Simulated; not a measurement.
# HfS₂: electron bands

A single layer of HfS₂ with a hexagonal cell, 2.9 Å from its lowest to its highest nuclei, a = 3.655 Å in the plane. The plot shows bands calculated with the PBE functional and spin–orbit coupling (a plane-wave cutoff of 420 eV and 12 × 12 × 1 k-points). Dots are the computed points. Zero is the top of the valence band.

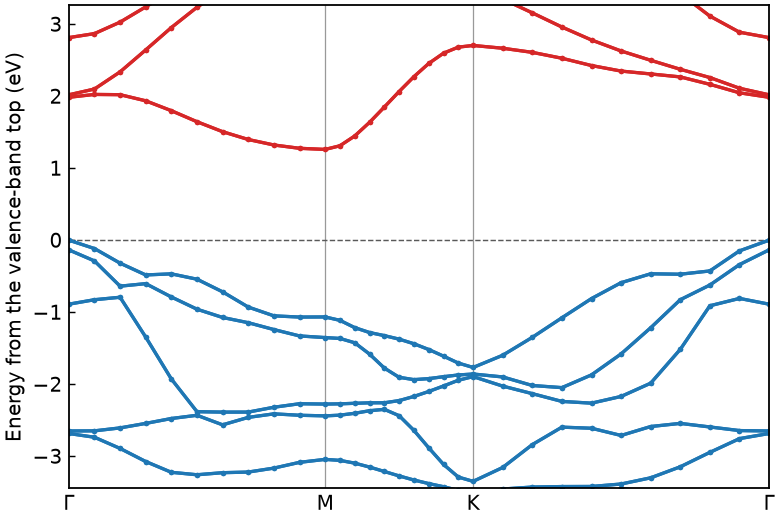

**Where on the path does the valence band peak?** At Γ.

**Where is the bottom of the conduction band?** At M.

**Is the gap on this path direct, and how large is it?** Indirect, 1.26 eV; the smallest vertical gap is 1.98 eV.

PBE as a rule gives too small a gap, so the measured one is probably larger.

The run (SCF and bands, PBE, spin-orbit, HfS2, 3 atoms, k-mesh 12×12×1, cutoff 420 eV) took 8.1 s on 12 threads of Intel Xeon 6975P-C (Granite Rapids), shared host.
